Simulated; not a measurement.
## Run report: CH$_{4}$FOSi (charge +1), geometry relaxation

System: CH$_{4}$FOSi, charge +1.
Method: r2SCAN/def2-SVP, RKS.

The geometry comes from this level: PBE0-D4/def2-TZVP. Figures and captions count atoms from 1; the log counts them from 0 in places.

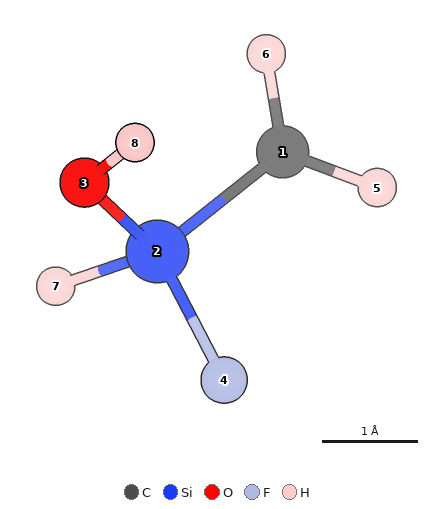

Fig. 1: The input geometry (ball-and-stick view, seen at a tilt; atoms are numbered from 1 in the order of the input). Bond lengths as drawn: C–H 1.09 Å, C–Si 1.83 Å, F–Si 1.60 Å, H–O 0.96 Å, H–Si 1.48 Å and O–Si 1.63 Å.

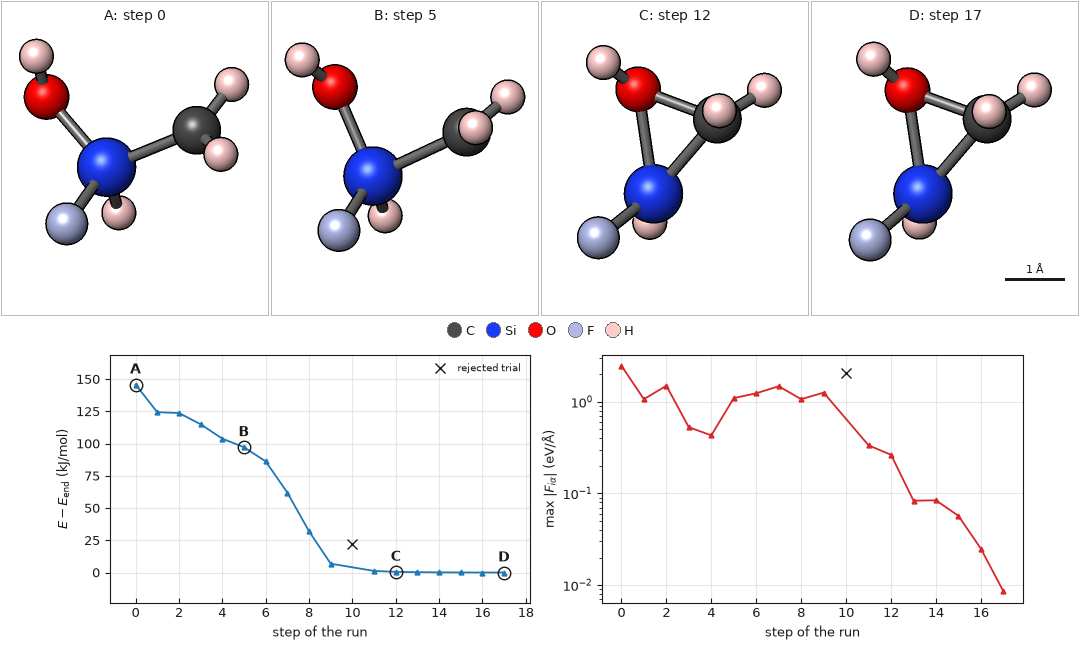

Fig. 2: Frames of the relaxation (ball-and-stick view, seen at a tilt) above the curves, on which the letters mark them (the first geometry is step 0 here and step 1 in the log).

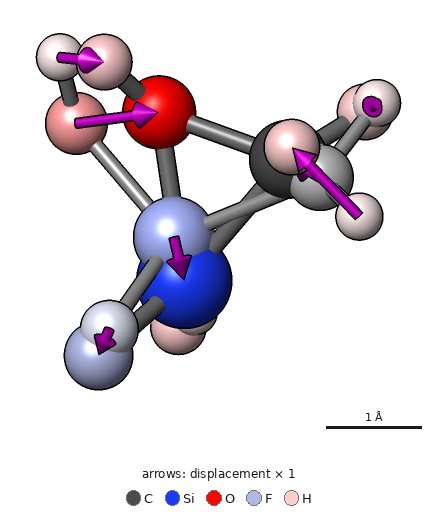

Fig. 3: Start (faint) and end (solid) with the displacements as pink arrows, at true length (ball-and-stick view, seen at a tilt). The two geometries are laid on each other by the best rigid fit. The energy falls by 145.8 kJ/mol in 17 geometry steps. The largest force component goes from 2.5 to 0.0086 eV/Å. The line search rejected the trial step at point 10 (counted from 0) and went back. The largest move after the best rigid fit is that of H5, 1.02 Å. By element the largest moves are H 1.02 Å, O 0.99 Å, Si 0.48 Å, C 0.42 Å, F 0.33 Å. Among the contacts that change: C1–O3 2.884 → 1.556 Å, Si2–O3 1.633 → 1.798 Å, O3–H8 0.958 → 0.980 Å, Si2–H7 1.476 → 1.463 Å. New bonds form: C1–O3 (2.88 → 1.56 Å). Among the angles that change: C1–Si2–O3 112.6° → 50.9°, C1–Si2–H7 114.2° → 128.2°, Si2–O3–H8 118.2° → 131.5°. (Atoms are counted from 1 in the order of the input.)

The input that produced these results follows, with the program's output.

Input:
```yaml
crystal:
  periodic: [false, false, false]
  atoms:
    - symbol: C
      position_ang: [-1.137900, 0.500400, 0.212700]
    - symbol: Si
      position_ang: [0.368300, -0.275300, -0.483200]
    - symbol: O
      position_ang: [1.355200, -0.875000, 0.671700]
    - symbol: F
      position_ang: [1.114500, 0.855100, -1.332300]
    - symbol: H
      position_ang: [-1.496300, 1.474500, -0.105100]
    - symbol: H
      position_ang: [-1.767700, -0.003400, 0.939800]
    - symbol: H
      position_ang: [0.102300, -1.410300, -1.389200]
    - symbol: H
      position_ang: [1.553900, -0.323300, 1.429800]
basis:
  gaussian:
    orbitals: def2-SVP
total_charge: 1
hamiltonian:
  xc: {name: r2SCAN}
relax: {}
```

Command:
```bash
dft run input.yaml --threads 1 --pin off --max-ram 3480MiB --events-out events.jsonl --progress --plain --runs-dir runs
```

Output:
```
The last accepted step is kept in runs//last_step.txt (removed where the run ends without a failure and the disk answers)
Functional definition: r2SCAN
  name "r2SCAN"
  parameter k0 = 0.174
  parameter k1 = 0.065
  parameter a1 = 4.9479
  exchange = r2scan_x(k0 = k0, k1 = k1, a1 = a1)
  correlation = r2scan_c
877 factors; their error is unknown
mean field evaluation 1: about -13710.8040 eV, gradient 9.0e1 eV
mean field evaluation 2: about -13612.2062 eV, gradient 2.1e2 eV
mean field evaluation 4: about -13722.8029 eV, gradient 2.3e1 eV
mean field evaluation 8: about -13724.5170 eV, gradient 1.9e-1 eV
mean field evaluation 16: about -13724.4636 eV, gradient 1.2e-3 eV
mean field -13724.46361583 eV, -504.3647351064 hartree, gradient 3.2e-5 eV, S^2 0.000000; 1 other end points of the search recorded, 0 dependent functions left out
the calculation of the forces begins
reference -13724.46362405 eV, -504.3647354083 hartree; 20, 20 occupied and 60, 60 virtual orbitals, 877 factors
relax step   1: F+E_penalty+E_count = -13724.46361583 eV  Δ(F+E_penalty+E_count) = +0.000e0 eV  max|allowed force component| = 2.476e0 eV/Å  Δτ_max = 0.0000 Å  (49 SCF iters, accepted)
these checks for a lower state are left out or cut short: starts, cluster_reference, orbital_swaps, neighbouring_geometries, increment
877 factors; their error is unknown
mean field evaluation 32: about -13724.6858 eV, gradient 1.9e-5 eV
mean field -13724.68580696 eV, -504.3729004796 hartree, gradient 1.9e-5 eV, S^2 0.000000; 0 other end points of the search recorded, 0 dependent functions left out
[... from here on the field's lines of each further geometry are left out, up to the last ...]
relax step   2: F+E_penalty+E_count = -13724.68580696 eV  Δ(F+E_penalty+E_count) = -2.222e-1 eV  max|allowed force component| = 1.070e0 eV/Å  Δτ_max = 0.1337 Å  (31 SCF iters, accepted)
relax step   3: F+E_penalty+E_count = -13724.69239196 eV  Δ(F+E_penalty+E_count) = -6.585e-3 eV  max|allowed force component| = 1.500e0 eV/Å  Δτ_max = 0.1947 Å  (36 SCF iters, accepted)
relax step   4: F+E_penalty+E_count = -13724.78257572 eV  Δ(F+E_penalty+E_count) = -9.018e-2 eV  max|allowed force component| = 5.280e-1 eV/Å  Δτ_max = 0.0523 Å  (31 SCF iters, accepted)
relax step   5: F+E_penalty+E_count = -13724.89826837 eV  Δ(F+E_penalty+E_count) = -1.157e-1 eV  max|allowed force component| = 4.311e-1 eV/Å  Δτ_max = 0.1886 Å  (37 SCF iters, accepted)
relax step   6: F+E_penalty+E_count = -13724.96717215 eV  Δ(F+E_penalty+E_count) = -6.890e-2 eV  max|allowed force component| = 1.099e0 eV/Å  Δτ_max = 0.1953 Å  (34 SCF iters, accepted)
relax step   7: F+E_penalty+E_count = -13725.08083684 eV  Δ(F+E_penalty+E_count) = -1.137e-1 eV  max|allowed force component| = 1.240e0 eV/Å  Δτ_max = 0.1293 Å  (31 SCF iters, accepted)
relax step   8: F+E_penalty+E_count = -13725.33200966 eV  Δ(F+E_penalty+E_count) = -2.512e-1 eV  max|allowed force component| = 1.480e0 eV/Å  Δτ_max = 0.1971 Å  (36 SCF iters, accepted)
relax step   9: F+E_penalty+E_count = -13725.64287657 eV  Δ(F+E_penalty+E_count) = -3.109e-1 eV  max|allowed force component| = 1.070e0 eV/Å  Δτ_max = 0.1957 Å  (35 SCF iters, accepted)
relax step  10: F+E_penalty+E_count = -13725.90334428 eV  Δ(F+E_penalty+E_count) = -2.605e-1 eV  max|allowed force component| = 1.261e0 eV/Å  Δτ_max = 0.1924 Å  (35 SCF iters, accepted)
relax step  11: F+E_penalty+E_count = -13725.74735287 eV  Δ(F+E_penalty+E_count) = +1.560e-1 eV  max|allowed force component| = 2.079e0 eV/Å  Δτ_max = 0.2000 Å  (35 SCF iters, rejected (line search))
relax step  12: F+E_penalty+E_count = -13725.96190677 eV  Δ(F+E_penalty+E_count) = -5.856e-2 eV  max|allowed force component| = 3.350e-1 eV/Å  Δτ_max = 0.0478 Å  (28 SCF iters, accepted)
relax step  13: F+E_penalty+E_count = -13725.96911543 eV  Δ(F+E_penalty+E_count) = -7.209e-3 eV  max|allowed force component| = 2.644e-1 eV/Å  Δτ_max = 0.0351 Å  (29 SCF iters, accepted)
relax step  14: F+E_penalty+E_count = -13725.97184184 eV  Δ(F+E_penalty+E_count) = -2.726e-3 eV  max|allowed force component| = 8.336e-2 eV/Å  Δτ_max = 0.0134 Å  (29 SCF iters, accepted)
relax step  15: F+E_penalty+E_count = -13725.97327059 eV  Δ(F+E_penalty+E_count) = -1.429e-3 eV  max|allowed force component| = 8.420e-2 eV/Å  Δτ_max = 0.0288 Å  (30 SCF iters, accepted)
relax step  16: F+E_penalty+E_count = -13725.97413560 eV  Δ(F+E_penalty+E_count) = -8.650e-4 eV  max|allowed force component| = 5.693e-2 eV/Å  Δτ_max = 0.0137 Å  (30 SCF iters, accepted)
relax step  17: F+E_penalty+E_count = -13725.97443541 eV  Δ(F+E_penalty+E_count) = -2.998e-4 eV  max|allowed force component| = 2.493e-2 eV/Å  Δτ_max = 0.0135 Å  (29 SCF iters, accepted)
the calculation of the forces begins
reference -13725.97447666 eV, -504.4202582175 hartree; 20, 20 occupied and 60, 60 virtual orbitals, 877 factors
relax step  18: F+E_penalty+E_count = -13725.97446848 eV  Δ(F+E_penalty+E_count) = -3.306e-5 eV  max|allowed force component| = 8.559e-3 eV/Å  Δτ_max = 0.0024 Å  (22 SCF iters, accepted)
877 factors; their error is unknown
mean field evaluation 160: about -13726.0331 eV, gradient 1.7e-1 eV
mean field -13725.97446848 eV, -504.4202579168 hartree, gradient 1.5e-5 eV, S^2 0.000000; 1 other end points of the search recorded, 0 dependent functions left out
the calculation of the forces begins
reference -13725.97447666 eV, -504.4202582175 hartree; 20, 20 occupied and 60, 60 virtual orbitals, 877 factors
Total energy: -13725.97447666 eV, -504.4202582175 hartree
Atom 0 at    -0.814822     0.313744     0.379729 Å, force    -0.000026     0.004705    -0.002602 eV/Å
Atom 1 at     0.263328    -0.328746    -0.945885 Å, force    -0.006597     0.000659     0.005458 eV/Å
Atom 2 at     0.500081    -0.382293     0.835795 Å, force     0.008559     0.002681     0.003914 eV/Å
Atom 3 at     1.241136     0.722653    -1.617266 Å, force     0.003121     0.001397    -0.000021 eV/Å
Atom 4 at    -0.787306     1.387325     0.608949 Å, force    -0.001785    -0.002393    -0.002848 eV/Å
Atom 5 at    -1.663393    -0.229265     0.811841 Å, force     0.000784    -0.001527     0.000513 eV/Å
Atom 6 at     0.251594    -1.658208    -1.555344 Å, force     0.000070    -0.000154     0.000145 eV/Å
Atom 7 at     1.101681     0.117490     1.426380 Å, force    -0.004126    -0.005367    -0.004559 eV/Å
Dipole moment:    -0.307117    -0.099882     0.462687 e Å
```

Trajectory as extended XYZ (Å, eV, eV/Å), 13 of the 18 frames kept, from step=1 to step=18:
```
8
Properties=species:S:1:pos:R:3:forces:R:3 step=1 energy=-13724.46362
C    -1.1379    0.5004    0.2127   -0.5678  -0.1560   0.1599
Si    0.3683   -0.2753   -0.4832    2.4756  -0.7188  -1.2980
O     1.3552   -0.8750    0.6717   -0.6348   0.0466   0.1866
F     1.1145    0.8551   -1.3323   -0.2529   0.3159   0.0044
H    -1.4963    1.4745   -0.1051   -0.2136   0.6934  -0.0527
H    -1.7677   -0.0034    0.9398   -0.4772  -0.2531   0.4131
H     0.1023   -1.4103   -1.3892   -0.7894  -0.1207  -0.0439
H     1.5539   -0.3233    1.4298    0.4600   0.1926   0.6307
8
Properties=species:S:1:pos:R:3:forces:R:3 step=2 energy=-13724.68581
C    -1.1499    0.4459    0.1615   -0.0245   0.9093   0.7301
Si    0.4260   -0.2928   -0.5170    1.0703  -0.8344  -1.0209
O     1.3543   -0.8411    0.7212   -0.6759   0.3435   0.0706
F     1.1441    0.8663   -1.3542   -0.2137   0.0008   0.0857
H    -1.4215    1.5175   -0.0069   -0.1148  -0.4483  -0.0442
H    -1.8072   -0.0791    0.8710   -0.2801  -0.1594  -0.1531
H    -0.0306   -1.4248   -1.3875   -0.0291   0.2525   0.2179
H     1.5771   -0.2492    1.4562    0.2678  -0.0639   0.1140
8
Properties=species:S:1:pos:R:3:forces:R:3 step=4 energy=-13724.78258
C    -1.1249    0.4607    0.1913   -0.5280   0.2718   0.2213
Si    0.4653   -0.3051   -0.5296    0.2953  -0.3842  -0.1882
O     1.3359   -0.8297    0.7594   -0.4457   0.3923  -0.0151
F     1.1790    0.8483   -1.3751   -0.1499  -0.1033   0.0613
H    -1.4328    1.5291    0.0538    0.1381  -0.4125   0.1304
H    -1.8817   -0.1365    0.7624    0.3753   0.2139  -0.2515
H    -0.1028   -1.4133   -1.3597    0.2050   0.2199   0.1637
H     1.6543   -0.2108    1.4417    0.1100  -0.1978  -0.1218
8
Properties=species:S:1:pos:R:3:forces:R:3 step=5 energy=-13724.89827
C    -1.1346    0.4791    0.1917    0.4254  -0.4311  -0.3215
Si    0.4430   -0.3624   -0.5914   -0.2507   0.4297   0.1672
O     1.1868   -0.7820    0.8119   -0.3252   0.3387  -0.0163
F     1.1052    0.8349   -1.4105    0.1424  -0.0200   0.0093
H    -1.3416    1.5643    0.2032    0.1479   0.0481   0.1731
H    -1.8773   -0.1173    0.7404   -0.1607  -0.0562   0.1296
H     0.0572   -1.4955   -1.4166   -0.0367  -0.2341  -0.0557
H     1.6536   -0.1785    1.4154    0.0576  -0.0751  -0.0856
8
Properties=species:S:1:pos:R:3:forces:R:3 step=7 energy=-13725.08084
C    -1.1131    0.4399    0.1834    1.0911   0.8261   0.0964
Si    0.4091   -0.3874   -0.6835   -0.5768   0.6580   0.1388
O     0.9541   -0.6639    0.8690    0.1929   0.9973   0.2545
F     1.1285    0.7913   -1.4832    0.1395  -0.1711   0.1264
H    -1.1455    1.5534    0.4568    0.1504  -1.2402  -0.2741
H    -1.8678   -0.1495    0.7051   -0.3807  -0.2457   0.2019
H     0.1557   -1.5812   -1.4715    0.0219  -0.2033  -0.0231
H     1.5712   -0.0599    1.3682   -0.6383  -0.6213  -0.5208
8
Properties=species:S:1:pos:R:3:forces:R:3 step=8 energy=-13725.33201
C    -1.0403    0.3930    0.2085    0.7204   1.3900   0.7788
Si    0.3681   -0.3686   -0.7476   -0.0531   0.2198  -0.7897
O     0.7823   -0.5676    0.8746   -0.1441   0.7500   0.1595
F     1.1977    0.7605   -1.5238   -0.1274  -0.3659   0.3288
H    -1.0108    1.4937    0.5633    0.1005  -1.4801  -0.4974
H    -1.8033   -0.1871    0.7356   -0.1737  -0.2616   0.0921
H     0.1763   -1.6106   -1.5020    0.0786   0.0485   0.0953
H     1.4224    0.0294    1.3355   -0.4012  -0.3008  -0.1674
8
Properties=species:S:1:pos:R:3:forces:R:3 step=9 energy=-13725.64288
C    -0.9657    0.3666    0.2553    0.7011   0.6930   1.0698
Si    0.3358   -0.3589   -0.8214    0.0390   0.3431  -0.9382
O     0.6120   -0.4712    0.8678   -0.2997   0.4527  -0.0435
F     1.2480    0.7392   -1.5530   -0.2749  -0.4876   0.3950
H    -0.9031    1.4365    0.6250    0.0130  -0.9368  -0.4631
H    -1.7340   -0.2190    0.7831    0.0369  -0.0671  -0.1342
H     0.2083   -1.6348   -1.5268    0.0706   0.0261   0.0456
H     1.2911    0.0843    1.3143   -0.2859  -0.0233   0.0687
8
Properties=species:S:1:pos:R:3:forces:R:3 step=11 energy=-13725.74735 accepted=F
C    -0.8364    0.3326    0.3875    0.4604  -0.1406   0.6460
Si    0.1356   -0.2722   -1.0179    2.0790  -0.4889   0.5102
O     0.4863   -0.4256    0.8258   -0.8527   0.5241  -0.6600
F     1.2779    0.7065   -1.5818   -0.8220  -0.1511   0.0276
H    -0.7972    1.4034    0.6357    0.0037  -0.0621   0.0286
H    -1.6840   -0.2218    0.8104   -0.0048   0.0642  -0.0324
H     0.3559   -1.6623   -1.4607   -0.5071   0.1986  -0.3045
H     1.1543    0.0821    1.3451   -0.3566   0.0556  -0.2155
8
Properties=species:S:1:pos:R:3:forces:R:3 step=12 energy=-13725.96191
C    -0.8231    0.3188    0.3839    0.0553  -0.0807  -0.0259
Si    0.2547   -0.3333   -0.9362    0.3236   0.2432  -0.1309
O     0.4870   -0.4003    0.8591    0.1085   0.1816  -0.1289
F     1.2680    0.7209   -1.5829   -0.3143  -0.3350   0.2075
H    -0.8062    1.3895    0.6254    0.0480  -0.0043   0.0168
H    -1.6765   -0.2332    0.7949    0.0196   0.0046   0.0429
H     0.2470   -1.6617   -1.5564   -0.0273   0.0672   0.0179
H     1.1415    0.1420    1.3564   -0.2133  -0.0765   0.0006
8
Properties=species:S:1:pos:R:3:forces:R:3 step=14 energy=-13725.97184
C    -0.8164    0.3108    0.3803   -0.0100  -0.0368  -0.0042
Si    0.2624   -0.3339   -0.9392   -0.0089   0.0119  -0.0123
O     0.4998   -0.3934    0.8463   -0.0401   0.0834  -0.0109
F     1.2622    0.7127   -1.5847    0.0184   0.0142  -0.0291
H    -0.7917    1.3817    0.6197    0.0092   0.0098   0.0040
H    -1.6662   -0.2363    0.8044    0.0047  -0.0056   0.0169
H     0.2329   -1.6538   -1.5663    0.0082  -0.0237   0.0030
H     1.1093    0.1548    1.3837    0.0184  -0.0532   0.0326
8
Properties=species:S:1:pos:R:3:forces:R:3 step=15 energy=-13725.97327
C    -0.8163    0.3120    0.3781   -0.0311  -0.0160   0.0547
Si    0.2643   -0.3303   -0.9422   -0.0660  -0.0842   0.0355
O     0.4962   -0.3900    0.8446    0.0220   0.0459  -0.0745
F     1.2510    0.7204   -1.5976    0.0524   0.0441  -0.0340
H    -0.7904    1.3861    0.6062    0.0060  -0.0148   0.0187
H    -1.6626   -0.2333    0.8138    0.0030   0.0292  -0.0365
H     0.2419   -1.6553   -1.5614    0.0142   0.0023   0.0030
H     1.1082    0.1333    1.4028   -0.0004  -0.0065   0.0332
8
Properties=species:S:1:pos:R:3:forces:R:3 step=17 energy=-13725.97444
C    -0.8146    0.3134    0.3802   -0.0114   0.0123  -0.0068
Si    0.2628   -0.3284   -0.9460   -0.0096  -0.0173   0.0061
O     0.4993   -0.3837    0.8359    0.0249   0.0193   0.0186
F     1.2409    0.7233   -1.6160    0.0089   0.0077  -0.0051
H    -0.7872    1.3873    0.6085    0.0028  -0.0059   0.0010
H    -1.6642   -0.2284    0.8118    0.0036  -0.0044   0.0010
H     0.2526   -1.6585   -1.5544   -0.0016   0.0040  -0.0026
H     1.1026    0.1176    1.4242   -0.0176  -0.0157  -0.0122
8
Properties=species:S:1:pos:R:3:forces:R:3 step=18 energy=-13725.97447
C    -0.8148    0.3137    0.3797    0.0000   0.0047  -0.0026
Si    0.2633   -0.3287   -0.9459   -0.0066   0.0007   0.0055
O     0.5001   -0.3823    0.8358    0.0086   0.0027   0.0039
F     1.2411    0.7227   -1.6173    0.0031   0.0014   0.0000
H    -0.7873    1.3873    0.6089   -0.0018  -0.0024  -0.0028
H    -1.6634   -0.2293    0.8118    0.0008  -0.0015   0.0005
H     0.2516   -1.6582   -1.5553    0.0001  -0.0002   0.0001
H     1.1017    0.1175    1.4264   -0.0041  -0.0054  -0.0046
```

Summary:

```csv
quantity,value
outcome,converged
total energy,−504.420258 hartree
basis functions,80
largest force,0.010 eV/Å
SCF solution under orbital rotations,stable
hardware,"1 thread of Intel Xeon @ 2.50GHz (Skylake/Cascade Lake), 32 GiB of memory available, shared host"
wall time,70 s
peak memory,0.18 GiB
```
